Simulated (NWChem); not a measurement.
**Frequency calculation of SnO (part 1 of 4)**

SnO (tin(ii) oxide), SMILES [O]=[Sn], computed with LC-BLYP/6-311+G**/LANL2DZ, RKS, core potentials LANL2DZ (NWChem 7.3.0).

The geometry was optimised with LC-BLYP/6-311+G**/LANL2DZ.

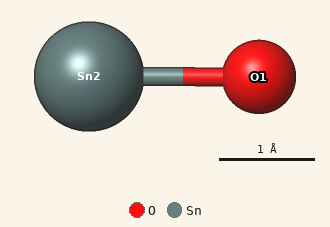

*The structure as given in the input (ball-and-stick view, seen on its broad side; atoms are numbered from 1 in the order of the input). Sticks mark near contacts.*

Bond lengths as drawn: O–Sn 1.79 Å.

**Input**
```
start osn
title "OSn"
memory stack 880 mb heap 220 mb global 1100 mb

geometry
 load format xyz osn.xyz
end

basis spherical bse
 * library 6-311+G** except Sn
 Sn library LANL2DZ
end

ecp bse
 Sn library LANL2DZ
end

dft
 xc xcamb88 1.00 lyp 1.0 hfexch 1.00
 cam 0.33 cam_alpha 0.0 cam_beta 1.0
 grid medium
 direct
 maxiter 200
 mulliken
 print low
end

freq
 temp 2 298.15 200
end

task dft freq
```

**File osn.xyz**
```
2
OSn
O      0.000000     0.000000    -1.544786
Sn     0.000000     0.000000     0.244619
```

Command:
```bash
nwchem osn.nw > osn.out
```

**Log**
```
Northwest Computational Chemistry Package (NWChem) 7.3.0
             --------------------------------------------------------

           Job information
           ---------------

    nwchem branch   = 7.3.0
    use scalapack   = T
    input           = osn.nw
    prefix          = osn.
    data base       = ./osn.db
    status          = startup
    nproc           =        1

           Memory information
           ------------------

    heap     =     28835836 doubles =      220.0 Mbytes
    stack    =    115343361 doubles =      880.0 Mbytes
    global   =    144179200 doubles =     1100.0 Mbytes (distinct from heap & stack)
    total    =    288358397 doubles =     2200.0 Mbytes
    verify   = yes
    hardfail = no

           Directory information
           ---------------------

  0 permanent = .
  0 scratch   = .

                                NWChem Input Module
                                -------------------

                                        OSn
                                        ---

 Scaling coordinates for geometry "geometry" by  1.889725989
 (inverse scale =  0.529177249)

 ORDER OF PRIMARY AXIS IS BEING SET TO 4
 C4V symmetry detected

          ------
          auto-z
          ------
  no constraints, skipping    0.0000000000000000
  no constraints, skipping    0.0000000000000000

                             Geometry "geometry" -> ""
                             -------------------------

 Output coordinates in angstroms (scale by  1.889725989 to convert to a.u.)

  No.       Tag          Charge          X              Y              Z
 ---- ---------------- ---------- -------------- -------------- --------------
    1 O                    8.0000     0.00000000     0.00000000    -1.54259052
    2 Sn                  50.0000     0.00000000     0.00000000     0.24681448

      Atomic Mass
      -----------

      O                 15.994910
      Sn               117.901800

 Effective nuclear repulsion energy (a.u.)     118.2912194835

            Nuclear Dipole moment (a.u.)
            ----------------------------
        X                 Y               Z
 ---------------- ---------------- ----------------
     0.0000000000     0.0000000000    -0.0000000000

      Symmetry information
      --------------------

 Group name             C4v
 Group number             18
 Group order               8
 No. of unique centers     2

      Symmetry unique atoms

     1    2

                                Z-matrix (autoz)
                                --------

 Units are Angstrom for bonds and degrees for angles

      Type          Name      I     J     K     L     M      Value
      ----------- --------  ----- ----- ----- ----- ----- ----------
    1 Stretch                  1     2                       1.78941

            XYZ format geometry
            -------------------
     2
 geometry
 O                     0.00000000     0.00000000    -1.54259052
 Sn                    0.00000000     0.00000000     0.24681448

 ==============================================================================
                                internuclear distances
 ------------------------------------------------------------------------------
       center one      |      center two      | atomic units |  angstroms
 ------------------------------------------------------------------------------
    2 Sn               |   1 O                |     3.38149  |     1.78941
 ------------------------------------------------------------------------------
                         number of included internuclear distances:          1
 ==============================================================================

 Summary of "ao basis" -> "" (spherical)
 ------------------------------------------------------------------------------
       Tag                 Description            Shells   Functions and Types
 ---------------- ------------------------------  ------  ---------------------
 Sn                         LANL2DZ                  4        8   2s2p
 *                         6-311+G**               all atoms except Sn

                 ECP       "ecp basis" -> "" (cartesian)
                -----
  [basis functions not shown]

                   NWChem Nuclear Hessian and Frequency Analysis
                   ---------------------------------------------

 CAM/LC xc detected

                         NWChem Finite-difference Hessian
                         --------------------------------

                                 NWChem DFT Module
                                 -----------------

                                        OSn

                      Basis "ao basis" -> "ao basis" (spherical)
                      -----
  [basis functions not shown]

 Summary of "ao basis" -> "ao basis" (spherical)
 ------------------------------------------------------------------------------
       Tag                 Description            Shells   Functions and Types
 ---------------- ------------------------------  ------  ---------------------
 Sn                         LANL2DZ                  4        8   2s2p
 O                         6-311+G**                10       22   5s4p1d

  int_init: cando_txs set to always be  F
  Caching 1-el integrals

 !! scf_movecs_sym_adapt:    2 vectors were symmetry contaminated

  Symmetry fudging

 !! scf_movecs_sym_adapt:    2 vectors were symmetry contaminated

   Time after variat. SCF:      0.1

     ---------------------------------------------
      Total Density - Mulliken Population Analysis
     ---------------------------------------------

    Atom       Charge   Shell Charges
 -----------   ------   -------------------------------------------------------
    1 O    8     9.52   1.08  0.91  1.09  1.09  2.41  0.88  2.01 -0.03  0.06  0.00
    2 Sn   4     2.48   0.47  1.49  0.39  0.14
   Time prior to 1st pass:      0.1

           Memory utilization after 1st SCF pass:
           Heap Space remaining (MW):        0.00                  12
          Stack Space remaining (MW):      115.34           115343068

   convergence    iter        energy       DeltaE   RMS-Dens  Diis-err    time
 ---------------- ----- ----------------- --------- --------- ---------  ------
 d= 0,ls=0.0,diis     1    -78.2157778017 -8.77D+01  1.33D-01  1.56D+00     0.3
 d= 0,ls=0.0,diis     2    -76.2013760085  2.01D+00  1.09D-01  1.68D+01     0.4
 d= 0,ls=0.0,diis     3    -78.4502710574 -2.25D+00  3.35D-03  2.01D-02     0.5
 d= 0,ls=0.0,diis     4    -78.4514681084 -1.20D-03  2.03D-03  5.91D-03     0.6
 d= 0,ls=0.0,diis     5    -78.4521146634 -6.47D-04  4.89D-04  3.41D-04     0.7
  Resetting Diis
 d= 0,ls=0.0,diis     6    -78.4521506925 -3.60D-05  6.67D-05  5.39D-06     0.8
 d= 0,ls=0.0,diis     7    -78.4521514871 -7.95D-07  1.95D-05  1.04D-07     0.9
 d= 0,ls=0.0,diis     8    -78.4521515020 -1.49D-08  7.19D-06  2.87D-07     1.0

         Total DFT energy =      -78.452151502020
      One electron energy =     -128.116205469554
           Coulomb energy =       49.540256933546
    Exchange-Corr. energy =       -9.339500524693
 Nuclear repulsion energy =        9.463297558680

 Numeric. integr. density =       12.000001564843

     Total iterative time =      0.9s

                  Occupations of the irreducible representations
                  ----------------------------------------------

                     irrep           alpha         beta
                     --------     --------     --------
                     a1                4.0          4.0
                     a2                0.0          0.0
                     b1                0.0          0.0
                     b2                0.0          0.0
                     e                 2.0          2.0

     ---------------------------------------------
      Total Density - Mulliken Population Analysis
     ---------------------------------------------

    Atom       Charge   Shell Charges
 -----------   ------   -------------------------------------------------------
    1 O    8     8.75   1.08  0.91  0.95  1.02  1.91  0.91  1.79 -0.01  0.17  0.01
    2 Sn   4     3.25   0.46  1.51  0.95  0.32

     -------------------------------------------
      Total Density - Lowdin Population Analysis
     -------------------------------------------

    Atom       Charge   Shell Charges
 -----------   ------   -------------------------------------------------------
    1 O    8     9.16   1.03  0.95  0.95  0.95  1.90  0.76  1.68  0.27  0.65  0.01
    2 Sn   4     2.84   0.52  0.96  0.91  0.44

 Saving state for dft with suffix hess
        ./osn.movecs

 initial hessian

 zero matrix

                                 NWChem DFT Module
                                 -----------------

                                        OSn

  int_init: cando_txs set to always be  F
  Caching 1-el integrals
   Time after variat. SCF:      1.1

     ---------------------------------------------
      Total Density - Mulliken Population Analysis
     ---------------------------------------------

    Atom       Charge   Shell Charges
 -----------   ------   -------------------------------------------------------
    1 O    8     8.75   1.08  0.91  0.95  1.02  1.91  0.91  1.79 -0.01  0.17  0.01
    2 Sn   4     3.25   0.46  1.51  0.95  0.32
   Time prior to 1st pass:      1.1

           Memory utilization after 1st SCF pass:
           Heap Space remaining (MW):        0.00                  12
          Stack Space remaining (MW):      115.34           115342940

   convergence    iter        energy       DeltaE   RMS-Dens  Diis-err    time
 ---------------- ----- ----------------- --------- --------- ---------  ------
 d= 0,ls=0.0,diis     1    -78.4521478925 -8.79D+01  1.12D-04  2.75D-05     1.3
 d= 0,ls=0.0,diis     2    -78.4521509254 -3.03D-06  4.89D-05  6.87D-07     1.4
 d= 0,ls=0.0,diis     3    -78.4521513920 -4.67D-07  2.10D-05  2.27D-07     1.6
 d= 0,ls=0.0,diis     4    -78.4521514658 -7.38D-08  1.44D-05  3.90D-07     1.8
 d= 0,ls=0.0,diis     5    -78.4521515280 -6.22D-08  6.32D-06  1.34D-08     2.0

         Total DFT energy =      -78.452151527988
      One electron energy =     -128.117635468744
           Coulomb energy =       49.541916544397
    Exchange-Corr. energy =       -9.339688781921
 Nuclear repulsion energy =        9.463256178280

 Numeric. integr. density =       12.000001552416

     Total iterative time =      0.9s

     ---------------------------------------------
      Total Density - Mulliken Population Analysis
     ---------------------------------------------

    Atom       Charge   Shell Charges
 -----------   ------   -------------------------------------------------------
    1 O    8     8.75   1.08  0.91  0.95  1.02  1.91  0.91  1.79 -0.01  0.17  0.01
    2 Sn   4     3.25   0.46  1.51  0.95  0.32

     -------------------------------------------
      Total Density - Lowdin Population Analysis
     -------------------------------------------

    Atom       Charge   Shell Charges
 -----------   ------   -------------------------------------------------------
    1 O    8     9.16   1.03  0.95  0.95  0.95  1.90  0.76  1.68  0.27  0.65  0.01
    2 Sn   4     2.84   0.52  0.96  0.91  0.44
  int_init: cando_txs set to always be  F
  intd_init: cando_txs set to always be  F
  int_init: cando_txs set to always be  F
  intd_init: cando_txs set to always be  F

                         DFT ENERGY GRADIENTS

    atom               coordinates                        gradient
                 x          y          z           x          y          z
   1 O       0.010000   0.000000  -2.915073    0.000004  -0.000000  -0.000007
   2 Sn      0.000000   0.000000   0.466412    0.000000   0.000000   0.000000

                                 NWChem DFT Module
                                 -----------------

                                        OSn

  int_init: cando_txs set to always be  F
  Caching 1-el integrals
   Time after variat. SCF:      2.5

     ---------------------------------------------
      Total Density - Mulliken Population Analysis
     ---------------------------------------------

    Atom       Charge   Shell Charges
 -----------   ------   -------------------------------------------------------
    1 O    8     8.75   1.08  0.91  0.95  1.02  1.91  0.91  1.79 -0.01  0.17  0.01
    2 Sn   4     3.25   0.46  1.51  0.95  0.32
   Time prior to 1st pass:      2.5

           Memory utilization after 1st SCF pass:
           Heap Space remaining (MW):        0.00                  12
          Stack Space remaining (MW):      115.34           115342940

   convergence    iter        energy       DeltaE   RMS-Dens  Diis-err    time
 ---------------- ----- ----------------- --------- --------- ---------  ------
 d= 0,ls=0.0,diis     1    -78.4521478925 -8.79D+01  1.12D-04  2.75D-05     2.7
 d= 0,ls=0.0,diis     2    -78.4521509254 -3.03D-06  4.89D-05  6.87D-07     2.8
 d= 0,ls=0.0,diis     3    -78.4521513920 -4.67D-07  2.10D-05  2.27D-07     3.0
 d= 0,ls=0.0,diis     4    -78.4521514658 -7.38D-08  1.44D-05  3.90D-07     3.2
 d= 0,ls=0.0,diis     5    -78.4521515280 -6.22D-08  6.32D-06  1.34D-08     3.3

         Total DFT energy =      -78.452151527980
      One electron energy =     -128.117635465946
           Coulomb energy =       49.541916541295
    Exchange-Corr. energy =       -9.339688781610
 Nuclear repulsion energy =        9.463256178280

 Numeric. integr. density =       12.000001562696

     Total iterative time =      0.9s

     ---------------------------------------------
      Total Density - Mulliken Population Analysis
     ---------------------------------------------

    Atom       Charge   Shell Charges
 -----------   ------   -------------------------------------------------------
    1 O    8     8.75   1.08  0.91  0.95  1.02  1.91  0.91  1.79 -0.01  0.17  0.01
    2 Sn   4     3.25   0.46  1.51  0.95  0.32

     -------------------------------------------
      Total Density - Lowdin Population Analysis
     -------------------------------------------

    Atom       Charge   Shell Charges
 -----------   ------   -------------------------------------------------------
    1 O    8     9.16   1.03  0.95  0.95  0.95  1.90  0.76  1.68  0.27  0.65  0.01
    2 Sn   4     2.84   0.52  0.96  0.91  0.44
  int_init: cando_txs set to always be  F
  intd_init: cando_txs set to always be  F
  int_init: cando_txs set to always be  F
  intd_init: cando_txs set to always be  F

                         DFT ENERGY GRADIENTS

    atom               coordinates                        gradient
                 x          y          z           x          y          z
   1 O      -0.010000   0.000000  -2.915073   -0.000004   0.000000  -0.000007
   2 Sn      0.000000   0.000000   0.466412    0.000000   0.000000   0.000000

                                 NWChem DFT Module
                                 -----------------

                                        OSn

  int_init: cando_txs set to always be  F
  Caching 1-el integrals
   Time after variat. SCF:      3.8

     ---------------------------------------------
      Total Density - Mulliken Population Analysis
     ---------------------------------------------

    Atom       Charge   Shell Charges
 -----------   ------   -------------------------------------------------------
    1 O    8     8.75   1.08  0.91  0.95  1.02  1.91  0.91  1.79 -0.01  0.17  0.01
    2 Sn   4     3.25   0.46  1.51  0.95  0.32
   Time prior to 1st pass:      3.8
```

Time and hardware: the NWChem run behind this (2 atoms in its input) took 19 s of wall time on one thread of Intel Xeon Platinum 8259CL (Skylake/Cascade Lake). The host was shared, so the time is rough.
